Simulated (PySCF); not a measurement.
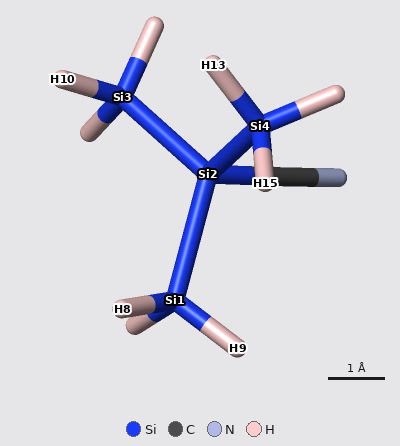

Fig. 1: The starting structure (stick view, seen at a tilt; atoms are numbered from 1 in the order of the input).

CH$_{9}$NSi$_{4}$: geometry relaxation

The run: geometry relaxation of CH$_{9}$NSi$_{4}$, SMILES N#C[Si]([SiH3])([SiH3])[SiH3]. Method and program: PBE0-D3(BJ)/def2-SVP geometry optimisation, gas phase (PySCF 2.14.0).

## The input
```
{"job": {"xc": "PBE0", "basis": "def2-SVP", "d3": "d3bj", "grid": 2, "kind": "geom", "shake": 0.01}, "charge": 0, "multiplicity": 1}
Si     0.816296    -0.983114    -1.927481
Si     0.082880    -0.104474     0.124795
Si     0.838790     2.052084     0.609648
Si    -2.125635    -0.509180     0.635960
C      1.009670    -1.173872     1.346749
N      1.573869    -1.818881     2.108871
H      2.177429    -0.570164    -2.259512
H     -0.054633    -0.418311    -2.993053
H      0.720167    -2.410834    -1.982129
H      0.037593     3.022278    -0.105725
H      2.237427     2.257396     0.209028
H      0.772253     2.395953     2.044043
H     -2.914673     0.766213     0.744156
H     -2.378919    -1.243037     1.892989
H     -2.803439    -1.287429    -0.433669
```

The first line tells a small driver script what to run in PySCF; the rest is the geometry in Å.

Machine: 1 CPU thread, shared host.

Command:
```bash
OMP_NUM_THREADS=1 python <driver script> task.json out
```

## What the program printed
```
step   0  E = -1255.18572692  max force = 0.024124
step   1  E = -1255.19383626  max force = 0.002869
step   2  E = -1255.19417533  max force = 0.000855
step   3  E = -1255.19428616  max force = 0.000495
step   4  E = -1255.19434784  max force = 0.000808
step   5  E = -1255.19448345  max force = 0.001419
step   6  E = -1255.19461230  max force = 0.001209
step   7  E = -1255.19475021  max force = 0.000672
step   8  E = -1255.19490370  max force = 0.001536
step   9  E = -1255.19511204  max force = 0.002424
step  10  E = -1255.19531599  max force = 0.002691
step  11  E = -1255.19548917  max force = 0.001553
step  12  E = -1255.19559203  max force = 0.000792
step  13  E = -1255.19565140  max force = 0.001089
step  14  E = -1255.19575768  max force = 0.002057
step  15  E = -1255.19586610  max force = 0.002068
step  16  E = -1255.19593899  max force = 0.001033
step  17  E = -1255.19596373  max force = 0.000570
step  18  E = -1255.19597017  max force = 0.000363
optimisation converged
```

## Trajectory as extended XYZ (Å, eV, eV/Å), 15 of the 19 frames kept, from step=0 to step=18
```
15
Properties=species:S:1:pos:R:3:forces:R:3 step=0 energy=-34155.34334
Si    0.8163   -0.9831   -1.9275   -0.5397   1.1624  -0.2036
Si    0.0829   -0.1045    0.1248    0.8069  -0.3754   0.2495
Si    0.8388    2.0521    0.6097    0.2251  -0.1386   0.2715
Si   -2.1256   -0.5092    0.6360   -1.1729   0.2728  -0.0944
C     1.0097   -1.1739    1.3467   -0.9145   1.1272  -1.1859
N     1.5739   -1.8189    2.1089    0.9519  -1.0931   1.2405
H     2.1774   -0.5702   -2.2595    0.6433   0.2044   0.0688
H    -0.0546   -0.4183   -2.9931   -0.1645   0.0660  -0.1020
H     0.7202   -2.4108   -1.9821   -0.1312  -1.2401   0.1420
H     0.0376    3.0223   -0.1057   -0.5997   0.5627  -0.5343
H     2.2374    2.2574    0.2090    0.4650  -0.1422  -0.2388
H     0.7722    2.3960    2.0440   -0.1671  -0.1550   0.3695
H    -2.9147    0.7662    0.7442    0.2213   0.0283  -0.0476
H    -2.3789   -1.2430    1.8930    0.2940  -0.1503   0.3077
H    -2.8034   -1.2874   -0.4337    0.0823  -0.1291  -0.2430
15
Properties=species:S:1:pos:R:3:forces:R:3 step=1 energy=-34155.56401
Si    0.7506   -0.9178   -1.9409    0.0921   0.1109   0.0921
Si    0.1383   -0.1609    0.1949   -0.0010   0.0844  -0.0719
Si    0.8298    2.0473    0.5954    0.0248  -0.1087   0.0573
Si   -2.1527   -0.4972    0.6020    0.0844  -0.0792   0.0632
C     1.0750   -1.2085    1.4169    0.0155  -0.0502  -0.0065
N     1.6549   -1.8616    2.1834   -0.0297   0.0527  -0.0555
H     2.1586   -0.4993   -2.2088    0.0156  -0.0454  -0.0435
H    -0.1469   -0.3303   -2.9796   -0.0367   0.0382   0.0300
H     0.6285   -2.3977   -1.9510    0.0061  -0.1475  -0.0557
H    -0.0299    2.9877   -0.1790   -0.0421   0.0180  -0.0392
H     2.2504    2.1943    0.1575   -0.0023   0.0281   0.0386
H     0.6945    2.3217    2.0577    0.0227   0.0478  -0.0251
H    -2.8427    0.8217    0.6789   -0.0439   0.0489   0.0141
H    -2.2695   -1.2294    1.8984   -0.0971   0.0189  -0.0243
H    -2.7504   -1.2957   -0.5108   -0.0084  -0.0167   0.0265
15
Properties=species:S:1:pos:R:3:forces:R:3 step=3 energy=-34155.57625
Si    0.7682   -0.9199   -1.9361   -0.0181  -0.0068  -0.0150
Si    0.1477   -0.1670    0.1988    0.0085  -0.0171   0.0126
Si    0.8266    2.0432    0.5999   -0.0149   0.0128  -0.0072
Si   -2.1491   -0.5004    0.6159   -0.0003   0.0058  -0.0030
C     1.0876   -1.2213    1.4098   -0.0063  -0.0024  -0.0016
N     1.6752   -1.8760    2.1678    0.0135  -0.0072   0.0030
H     2.1791   -0.5303   -2.2313    0.0014  -0.0061   0.0085
H    -0.1423   -0.2849   -2.9375    0.0056   0.0074   0.0008
H     0.6220   -2.4055   -1.9996   -0.0068   0.0254   0.0003
H    -0.0406    2.9564   -0.2059    0.0058  -0.0103  -0.0050
H     2.2508    2.2158    0.1860    0.0031  -0.0023   0.0062
H     0.6742    2.3597    2.0507   -0.0101   0.0027   0.0009
H    -2.8375    0.8256    0.6671    0.0085  -0.0011  -0.0103
H    -2.3257   -1.2093    1.9166    0.0051   0.0068   0.0077
H    -2.7478   -1.3117   -0.4871    0.0050  -0.0077   0.0021
15
Properties=species:S:1:pos:R:3:forces:R:3 step=4 energy=-34155.57793
Si    0.7691   -0.9165   -1.9352   -0.0322  -0.0013  -0.0319
Si    0.1533   -0.1732    0.2034    0.0262  -0.0407   0.0415
Si    0.8216    2.0402    0.6004   -0.0120   0.0261  -0.0097
Si   -2.1436   -0.5017    0.6200   -0.0182   0.0082  -0.0109
C     1.0952   -1.2308    1.4107   -0.0050   0.0091  -0.0063
N     1.6871   -1.8869    2.1642    0.0086  -0.0077   0.0028
H     2.1840   -0.5430   -2.2313    0.0023   0.0029   0.0133
H    -0.1380   -0.2562   -2.9240    0.0140   0.0009  -0.0060
H     0.6048   -2.3991   -2.0195   -0.0120   0.0235   0.0084
H    -0.0445    2.9377   -0.2246    0.0105  -0.0065  -0.0020
H     2.2490    2.2207    0.2013    0.0019  -0.0064   0.0012
H     0.6519    2.3729    2.0456   -0.0148  -0.0052   0.0019
H    -2.8268    0.8279    0.6512    0.0069  -0.0050  -0.0144
H    -2.3348   -1.1925    1.9282    0.0199   0.0063   0.0098
H    -2.7397   -1.3252   -0.4755    0.0040  -0.0043   0.0021
15
Properties=species:S:1:pos:R:3:forces:R:3 step=5 energy=-34155.58162
Si    0.7664   -0.9036   -1.9353   -0.0416   0.0154  -0.0458
Si    0.1695   -0.1914    0.2175    0.0408  -0.0616   0.0730
Si    0.8068    2.0319    0.6014   -0.0011   0.0346  -0.0094
Si   -2.1280   -0.5060    0.6300   -0.0389   0.0041  -0.0194
C     1.1170   -1.2566    1.4142    0.0046   0.0256  -0.0186
N     1.7206   -1.9164    2.1550   -0.0044  -0.0070   0.0036
H     2.1938   -0.5767   -2.2254    0.0036   0.0139   0.0167
H    -0.1199   -0.1741   -2.8945    0.0236  -0.0095  -0.0157
H     0.5463   -2.3742   -2.0714   -0.0186   0.0095   0.0170
H    -0.0484    2.8885   -0.2772    0.0159   0.0044   0.0030
H     2.2436    2.2304    0.2474    0.0002  -0.0108  -0.0052
H     0.5823    2.4030    2.0298   -0.0190  -0.0155   0.0029
H    -2.7997    0.8297    0.5984   -0.0016  -0.0095  -0.0190
H    -2.3454   -1.1394    1.9629    0.0359   0.0067   0.0127
H    -2.7163   -1.3708   -0.4377    0.0005  -0.0003   0.0044
15
Properties=species:S:1:pos:R:3:forces:R:3 step=6 energy=-34155.58513
Si    0.7592   -0.8860   -1.9382   -0.0276   0.0241  -0.0357
Si    0.1866   -0.2102    0.2319    0.0191  -0.0429   0.0622
Si    0.7913    2.0238    0.6030    0.0110   0.0250  -0.0023
Si   -2.1118   -0.5126    0.6401   -0.0358  -0.0066  -0.0157
C     1.1409   -1.2816    1.4159    0.0192   0.0259  -0.0259
N     1.7559   -1.9457    2.1435   -0.0157  -0.0046   0.0056
H     2.2002   -0.6138   -2.2160    0.0041   0.0145   0.0126
H    -0.0925   -0.0844   -2.8709    0.0209  -0.0129  -0.0182
H     0.4728   -2.3388   -2.1239   -0.0180  -0.0049   0.0154
H    -0.0411    2.8419   -0.3322    0.0148   0.0131   0.0057
H     2.2381    2.2373    0.3031    0.0000  -0.0107  -0.0059
H     0.5009    2.4272    2.0107   -0.0157  -0.0175   0.0022
H    -2.7776    0.8218    0.5305   -0.0084  -0.0106  -0.0187
H    -2.3431   -1.0728    2.0034    0.0339   0.0093   0.0116
H    -2.6914   -1.4318   -0.3860   -0.0018  -0.0014   0.0072
15
Properties=species:S:1:pos:R:3:forces:R:3 step=8 energy=-34155.59305
Si    0.7357   -0.8419   -1.9586    0.0304   0.0043   0.0222
Si    0.2078   -0.2322    0.2435   -0.0790   0.0663  -0.0550
Si    0.7681    2.0149    0.6140    0.0184  -0.0221   0.0235
Si   -2.0871   -0.5383    0.6611    0.0216  -0.0235   0.0175
C     1.1818   -1.3109    1.3980    0.0422  -0.0158  -0.0176
N     1.8114   -1.9845    2.1040   -0.0210   0.0024   0.0105
H     2.2021   -0.6958   -2.1973   -0.0012  -0.0044  -0.0083
H    -0.0124    0.0834   -2.8638   -0.0061  -0.0014  -0.0016
H     0.3060   -2.2471   -2.2169    0.0032  -0.0177  -0.0062
H     0.0212    2.7998   -0.4161    0.0000   0.0150   0.0040
H     2.2349    2.2343    0.4443   -0.0001  -0.0030   0.0033
H     0.3360    2.4456    1.9768    0.0076  -0.0003   0.0013
H    -2.7774    0.7510    0.3519   -0.0097  -0.0017  -0.0088
H    -2.2990   -0.8942    2.0949   -0.0098   0.0149   0.0003
H    -2.6407   -1.6096   -0.2207    0.0035  -0.0131   0.0149
15
Properties=species:S:1:pos:R:3:forces:R:3 step=9 energy=-34155.59872
Si    0.7198   -0.8137   -1.9828    0.0507  -0.0187   0.0514
Si    0.2057   -0.2287    0.2314   -0.1099   0.1129  -0.1246
Si    0.7613    2.0166    0.6292    0.0077  -0.0435   0.0347
Si   -2.0789   -0.5636    0.6766    0.0559  -0.0118   0.0349
C     1.1967   -1.3101    1.3663    0.0367  -0.0445  -0.0032
N     1.8291   -1.9895    2.0643   -0.0109   0.0054   0.0108
H     2.1968   -0.7506   -2.1921   -0.0060  -0.0148  -0.0180
H     0.0473    0.1664   -2.8884   -0.0225   0.0100   0.0117
H     0.2078   -2.1863   -2.2684    0.0203  -0.0153  -0.0182
H     0.0882    2.8194   -0.4368   -0.0099   0.0074   0.0006
H     2.2382    2.2168    0.5484    0.0000   0.0016   0.0077
H     0.2501    2.4406    1.9668    0.0221   0.0129   0.0030
H    -2.8122    0.6554    0.2185   -0.0062   0.0054  -0.0016
H    -2.2618   -0.7476    2.1466   -0.0402   0.0122  -0.0066
H    -2.5995   -1.7506   -0.0647    0.0123  -0.0192   0.0175
15
Properties=species:S:1:pos:R:3:forces:R:3 step=10 energy=-34155.60427
Si    0.7077   -0.7928   -2.0088    0.0429  -0.0315   0.0547
Si    0.1923   -0.2133    0.2082   -0.0829   0.1053  -0.1384
Si    0.7605    2.0224    0.6475   -0.0029  -0.0444   0.0347
Si   -2.0762   -0.5885    0.6914    0.0586   0.0113   0.0345
C     1.2005   -1.2968    1.3272    0.0122  -0.0539   0.0093
N     1.8316   -1.9801    2.0225    0.0034   0.0066   0.0063
H     2.1895   -0.7923   -2.1931   -0.0078  -0.0149  -0.0177
H     0.0940    0.2165   -2.9235   -0.0287   0.0159   0.0190
H     0.1420   -2.1418   -2.3088    0.0293  -0.0080  -0.0197
H     0.1533    2.8633   -0.4283   -0.0157  -0.0024  -0.0026
H     2.2436    2.1893    0.6355    0.0005   0.0045   0.0059
H     0.2007    2.4305    1.9706    0.0267   0.0173   0.0044
H    -2.8615    0.5379    0.1012   -0.0032   0.0080   0.0026
H    -2.2413   -0.6053    2.1751   -0.0514   0.0051  -0.0087
H    -2.5480   -1.8746    0.0984    0.0189  -0.0192   0.0156
15
Properties=species:S:1:pos:R:3:forces:R:3 step=12 energy=-34155.61179
Si    0.7061   -0.7892   -2.0284   -0.0089  -0.0004  -0.0094
Si    0.1610   -0.1786    0.1708    0.0316  -0.0030   0.0074
Si    0.7745    2.0317    0.6680    0.0071  -0.0008   0.0055
Si   -2.0862   -0.6018    0.6988   -0.0072   0.0123  -0.0067
C     1.1783   -1.2675    1.2860   -0.0407  -0.0194   0.0105
N     1.8022   -1.9504    1.9883    0.0165   0.0038  -0.0069
H     2.1883   -0.7703   -2.2043   -0.0004   0.0097   0.0009
H     0.0774    0.1951   -2.9611   -0.0078  -0.0011   0.0046
H     0.1740   -2.1549   -2.3161    0.0098   0.0044   0.0037
H     0.1769    2.9340   -0.3628   -0.0106  -0.0079   0.0001
H     2.2620    2.1535    0.6414   -0.0009   0.0062  -0.0088
H     0.2556    2.4076    2.0169    0.0059  -0.0014   0.0021
H    -2.9293    0.4340    0.0269    0.0034  -0.0046  -0.0071
H    -2.2679   -0.5127    2.1778   -0.0043   0.0076  -0.0009
H    -2.4845   -1.9561    0.2129    0.0066  -0.0054   0.0050
15
Properties=species:S:1:pos:R:3:forces:R:3 step=13 energy=-34155.61340
Si    0.7059   -0.7863   -2.0290   -0.0170   0.0133  -0.0233
Si    0.1576   -0.1747    0.1678    0.0493  -0.0329   0.0560
Si    0.7788    2.0307    0.6729    0.0093   0.0107  -0.0048
Si   -2.0876   -0.6023    0.6982   -0.0224   0.0064  -0.0210
C     1.1726   -1.2687    1.2821   -0.0387  -0.0052   0.0060
N     1.7973   -1.9520    1.9833    0.0118   0.0023  -0.0086
H     2.1870   -0.7477   -2.2095    0.0016   0.0154   0.0023
H     0.0587    0.1902   -2.9576    0.0002  -0.0074  -0.0034
H     0.1939   -2.1595   -2.3153    0.0010   0.0015   0.0081
H     0.1655    2.9375   -0.3449   -0.0063  -0.0031   0.0029
H     2.2658    2.1528    0.6255   -0.0018   0.0053  -0.0120
H     0.2812    2.4005    2.0314   -0.0001  -0.0069   0.0021
H    -2.9364    0.4103   -0.0013    0.0024  -0.0087  -0.0095
H    -2.2863   -0.4846    2.1728    0.0108   0.0092   0.0019
H    -2.4655   -1.9719    0.2387   -0.0002   0.0000   0.0034
15
Properties=species:S:1:pos:R:3:forces:R:3 step=14 energy=-34155.61629
Si    0.7050   -0.7787   -2.0274   -0.0210   0.0300  -0.0290
Si    0.1553   -0.1723    0.1692    0.0608  -0.0657   0.1058
Si    0.7876    2.0271    0.6815    0.0048   0.0205  -0.0168
Si   -2.0902   -0.6019    0.6929   -0.0344  -0.0006  -0.0368
C     1.1624   -1.2772    1.2819   -0.0218   0.0180  -0.0059
N     1.7896   -1.9622    1.9792    0.0004  -0.0017  -0.0078
H     2.1821   -0.6896   -2.2214    0.0028   0.0189   0.0007
H     0.0138    0.1757   -2.9476    0.0097  -0.0131  -0.0131
H     0.2399   -2.1690   -2.3076   -0.0099  -0.0050   0.0109
H     0.1315    2.9375   -0.3062    0.0008   0.0045   0.0067
H     2.2712    2.1591    0.5812   -0.0027   0.0024  -0.0139
H     0.3387    2.3823    2.0604   -0.0060  -0.0114   0.0023
H    -2.9418    0.3682   -0.0615    0.0008  -0.0126  -0.0103
H    -2.3218   -0.4286    2.1570    0.0260   0.0099   0.0053
H    -2.4349   -1.9961    0.2834   -0.0103   0.0058   0.0019
15
Properties=species:S:1:pos:R:3:forces:R:3 step=15 energy=-34155.61924
Si    0.7033   -0.7670   -2.0239   -0.0149   0.0328  -0.0195
Si    0.1576   -0.1753    0.1774    0.0478  -0.0724   0.1063
Si    0.7961    2.0214    0.6910   -0.0055   0.0206  -0.0181
Si   -2.0922   -0.6013    0.6832   -0.0304  -0.0044  -0.0372
C     1.1548   -1.2921    1.2870    0.0077   0.0330  -0.0150
N     1.7854   -1.9802    1.9781   -0.0130  -0.0052  -0.0043
H     2.1726   -0.6150   -2.2373    0.0021   0.0145  -0.0031
H    -0.0398    0.1573   -2.9341    0.0121  -0.0120  -0.0161
H     0.2937   -2.1759   -2.2960   -0.0135  -0.0095   0.0087
H     0.0857    2.9322   -0.2581    0.0054   0.0098   0.0076
H     2.2719    2.1723    0.5246   -0.0022  -0.0010  -0.0114
H     0.4050    2.3575    2.0920   -0.0066  -0.0105   0.0023
H    -2.9390    0.3151   -0.1403   -0.0003  -0.0107  -0.0077
H    -2.3597   -0.3542    2.1306    0.0270   0.0075   0.0064
H    -2.4069   -2.0205    0.3408   -0.0158   0.0075   0.0010
15
Properties=species:S:1:pos:R:3:forces:R:3 step=17 energy=-34155.62190
Si    0.7029   -0.7556   -2.0172    0.0054   0.0042   0.0057
Si    0.1691   -0.1897    0.1960   -0.0108  -0.0162   0.0026
Si    0.7961    2.0135    0.6991   -0.0110   0.0018   0.0013
Si   -2.0922   -0.5994    0.6673    0.0024  -0.0004  -0.0029
C     1.1614   -1.3106    1.3003    0.0293   0.0182  -0.0097
N     1.7929   -2.0038    1.9854   -0.0133  -0.0065   0.0038
H     2.1600   -0.5367   -2.2582   -0.0005  -0.0018  -0.0031
H    -0.0921    0.1315   -2.9204   -0.0005  -0.0004  -0.0009
H     0.3478   -2.1819   -2.2775   -0.0014  -0.0021  -0.0005
H     0.0273    2.9212   -0.2064    0.0009   0.0028   0.0023
H     2.2590    2.1927    0.4617    0.0005  -0.0018  -0.0009
H     0.4638    2.3274    2.1203    0.0016  -0.0003   0.0005
H    -2.9174    0.2798   -0.2161    0.0022   0.0016  -0.0012
H    -2.3817   -0.2834    2.0974    0.0009  -0.0003   0.0007
H    -2.4084   -2.0307    0.3833   -0.0058   0.0012   0.0024
15
Properties=species:S:1:pos:R:3:forces:R:3 step=18 energy=-34155.62207
Si    0.7040   -0.7566   -2.0170    0.0052  -0.0020   0.0046
Si    0.1709   -0.1920    0.1970   -0.0144  -0.0034  -0.0150
Si    0.7925    2.0131    0.6996   -0.0058  -0.0013   0.0040
Si   -2.0916   -0.5992    0.6659    0.0059   0.0013   0.0044
C     1.1669   -1.3095    1.3006    0.0186   0.0084  -0.0033
N     1.7966   -2.0034    1.9867   -0.0070  -0.0041   0.0031
H     2.1601   -0.5350   -2.2612   -0.0006  -0.0028  -0.0009
H    -0.0937    0.1269   -2.9211   -0.0024   0.0013   0.0020
H     0.3509   -2.1841   -2.2748    0.0013   0.0009  -0.0011
H     0.0204    2.9220   -0.2018   -0.0013  -0.0002   0.0007
H     2.2545    2.1945    0.4583    0.0003   0.0000   0.0005
H     0.4637    2.3236    2.1223    0.0021   0.0007   0.0002
H    -2.9123    0.2862   -0.2155    0.0025   0.0025  -0.0004
H    -2.3778   -0.2844    2.0969   -0.0033  -0.0009  -0.0006
H    -2.4167   -2.0278    0.3791   -0.0012  -0.0005   0.0018
```

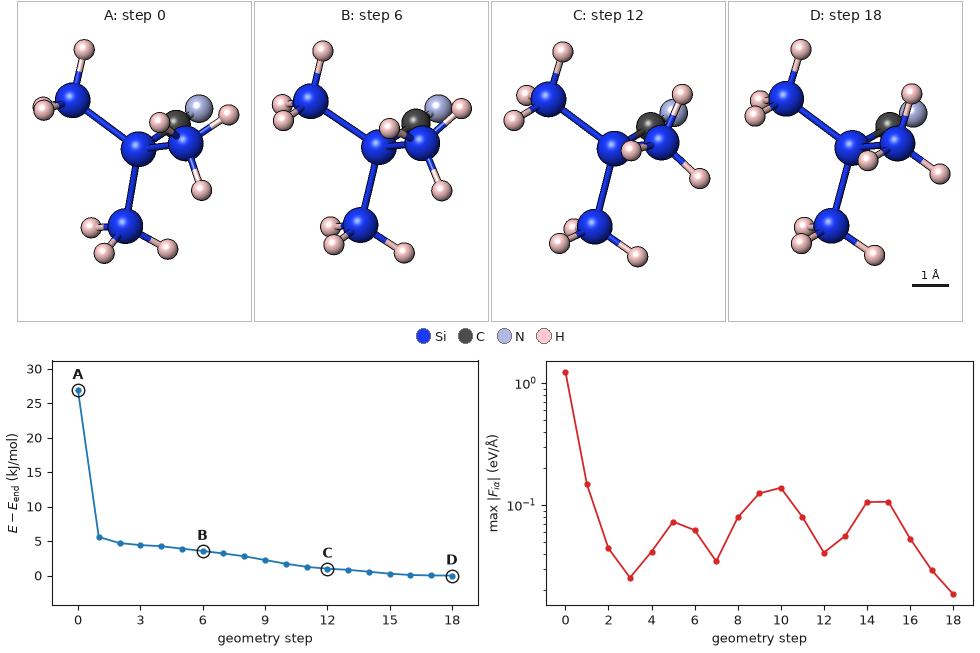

Fig. 2: Frames of the relaxation (ball-and-stick view, seen at a tilt) above the curves, on which the letters mark them (steps are counted from 0).

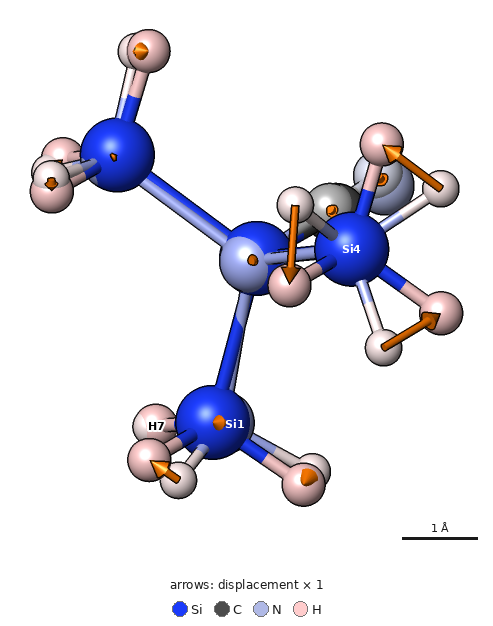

Fig. 3: Start (faint) and end (solid) with the displacements as orange arrows, at true length (ball-and-stick view, seen at a tilt). The two geometries are laid on each other by the best rigid fit. H15 moves most after the best rigid fit: 1.10 Å. By element the largest moves are H 1.10 Å, N 0.25 Å, Si 0.22 Å, C 0.18 Å. Among the contacts that change: Si1–H9 1.432 → 1.493 Å, Si3–H10 1.447 → 1.495 Å, Si2–Si4 2.303 → 2.346 Å, Si1–H7 1.461 → 1.493 Å. Among the angles that change: Si2–Si4–H14 116.1° → 109.9°, Si1–Si2–C5 101.7° → 107.1°, H13–Si4–H15 104.9° → 109.5°. Over 18 geometry steps the energy falls by 26.9 kJ/mol. The largest force component goes from 1.2 to 0.019 eV/Å. (Atoms are counted from 1 in the order of the input.)

## Key numbers

| quantity | value |
| --- | --- |
| outcome | converged |
| total energy | −1255.195970 hartree |
| dipole moment | 3.57 D |
| wall time | 4.2 min |
| peak memory | 0.83 GiB |

Hardware used: one thread of AMD EPYC 7R43. The machine was shared with other jobs.
